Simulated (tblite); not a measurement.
**C₆H₁₁AlS₂: frequency calculation**

System: C₆H₁₁AlS₂.
Method: GFN2-xTB harmonic vibrations, gas phase (tblite 0.8.0).

It belongs to a series of runs on one base structure; here: H on C replaced by vinyl.

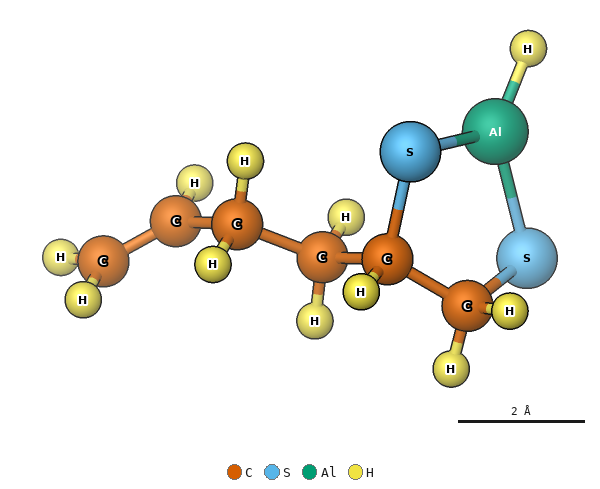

The structure (ball-and-stick view, seen at a tilt). Sticks mark near contacts. Bond lengths as drawn: Al–H 1.51 Å, Al–S 2.20 Å, C–C 1.32 to 1.53 Å, C–H 1.08 to 1.10 Å and C–S 1.85 to 1.86 Å.

## Input
```
{"job": {"kind": "ir", "xc": "GFN2-xTB", "basis": "xTB"}, "charge": 0, "multiplicity": 1}
C     -3.453603     0.686413     0.710996
C     -2.167382     0.979411     0.701758
C     -1.070932    -0.024318     0.864723
C     -0.129762    -0.015678    -0.340249
C      1.022636    -1.001620    -0.198109
C      1.818697    -1.162784    -1.493456
S      2.676925     0.365192    -2.088941
Al     3.114512     0.961068    -0.017172
S      2.117520    -0.548101     1.232867
H     -4.213280     1.439844     0.592951
H     -3.803070    -0.324357     0.845340
H     -1.840615     2.002597     0.565473
H     -0.494175     0.211579     1.763831
H     -1.496008    -1.022455     0.987000
H      0.284918     0.996553    -0.472729
H     -0.695433    -0.267069    -1.241908
H      0.629521    -1.987652     0.066792
H      1.141962    -1.449265    -2.299756
H      2.573325    -1.941855    -1.379513
H      3.979096     2.113175     0.448426
```

The first line tells a small driver script what to run in tblite; the rest is the geometry in Å.

Machine: 1 CPU thread, shared host.

Launched with:
```bash
OMP_NUM_THREADS=1 python <driver script> task.json out
```

## Output
```
mode    cm-1     km/mol
  1      42.2      1.10
  2      51.8      0.03
  3      69.5      4.67
  4      90.5      2.74
  5     121.8      2.22
  6     175.1      0.86
  7     230.0      9.76
  8     261.4      0.83
  9     316.3      7.56
 10     340.3     92.88
 11     410.2      4.36
 12     418.7     42.85
 13     442.9    172.51
 14     473.4     27.38
 15     497.8     40.76
 16     570.0    148.69
 17     602.5      2.25
 18     639.3      1.18
 19     694.3      0.04
 20     810.4      3.89
 21     857.8      2.99
 22     899.2     11.48
 23     938.7      0.57
 24     976.3      7.02
 25    1001.9      0.07
 26    1025.5     14.94
 27    1053.3      1.03
 28    1074.2      1.79
 29    1102.1      0.43
 30    1158.3      0.42
 31    1171.2     18.19
 32    1188.5      2.09
 33    1230.2     12.52
 34    1250.7      9.37
 35    1265.2      4.60
 36    1278.0      2.05
 37    1308.3      9.18
 38    1345.5      0.54
 39    1417.2      2.67
 40    1441.3      4.23
 41    1459.7      1.50
 42    1472.3      0.99
 43    1721.6     15.59
 44    1940.8    421.45
 45    2847.7     78.47
 46    2939.2     10.61
 47    2952.4      2.82
 48    2961.6     34.74
 49    2972.7     12.40
 50    2980.8      8.46
 51    2986.8     22.82
 52    3052.1     36.08
 53    3100.0     23.47
 54    3128.2     47.30
```

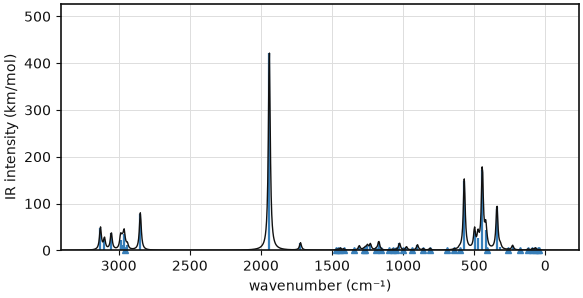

Harmonic infrared spectrum, unscaled: sticks (degenerate modes added up, dark ones marked on the axis) with a Lorentzian envelope of 16 cm⁻¹ full width, scaled to the tallest stick. 54 modes from 42 to 3128 cm⁻¹, none imaginary. The strongest line is at 1941 cm⁻¹ (421 km/mol).

## Key numbers

| quantity | value |
| --- | --- |
| outcome | converged |
| total energy | −708.7232 eV |
| zero-point energy | 95.4350 kcal/mol |
| wall time | 1.9 s |
| peak memory | 0.18 GiB |

Hardware used: one thread of Arm Neoverse N1. The machine was shared with other jobs.
